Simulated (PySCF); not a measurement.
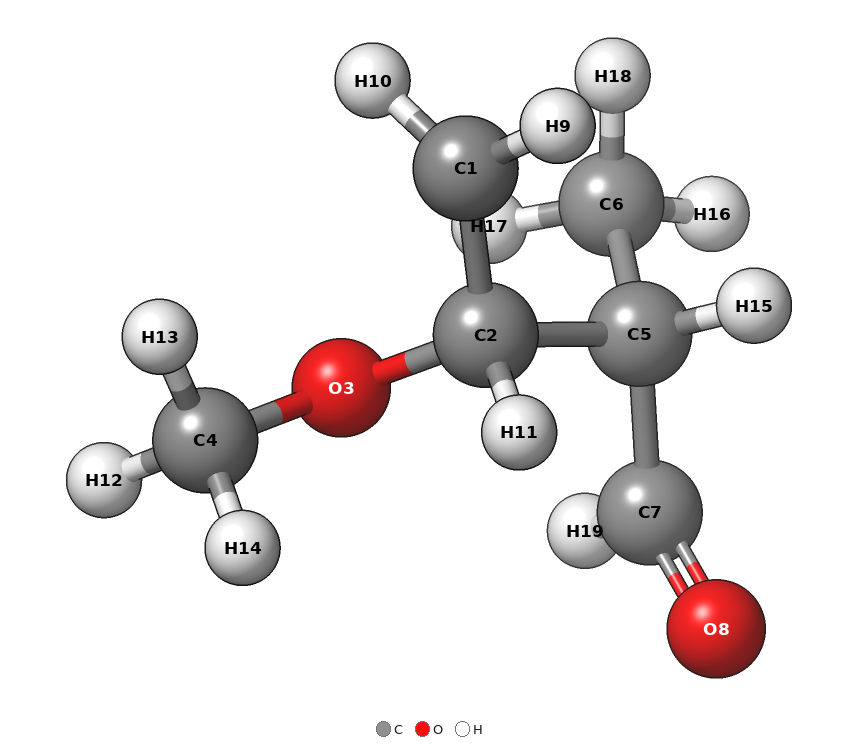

State: neutral, doublet. The computed structure is the end point of a GFN2-xTB optimisation. No frequency run is at hand to confirm it as a minimum. Computed with UKS B3LYP, pcH-1 on C H O, non-relativistic (PySCF 2.14.0). Fermi-contact and spin-dipolar terms alone, no spin-orbit part.

Which nucleus has the largest dipolar (anisotropic) hyperfine coupling?

13C at C1: principal values −79.8, −79.2, 159.0 MHz.

List the isotropic and dipolar parts for the nuclei with the largest dipolar parts, one of each equivalent set.

| atom | isotope | a_iso (MHz) | dipolar part (MHz) |
| --- | --- | --- | --- |
| C1 | 13C | 91.9 | −79.8, −79.2, 159.0 |
| H9 | 1H | −61.3 | −38.3, −0.5, 38.8 |
| H10 | 1H | −60.0 | −38.7, −0.1, 38.7 |
| C5 | 13C | 60.9 | −7.1, −6.8, 13.9 |
| H11 | 1H | 72.2 | −5.5, −4.3, 9.8 |
| H18 | 1H | 0.4 | −5.3, −2.8, 8.0 |
| O8 | 17O | −1.3 | −7.7, 2.6, 5.1 |
| H15 | 1H | −2.2 | −5.4, −2.2, 7.6 |

The PySCF run behind this (19 atoms in its input) took 99 s of wall time on one thread of Arm Neoverse V1, with a peak memory of 0.97 GiB. The host was shared with other jobs.
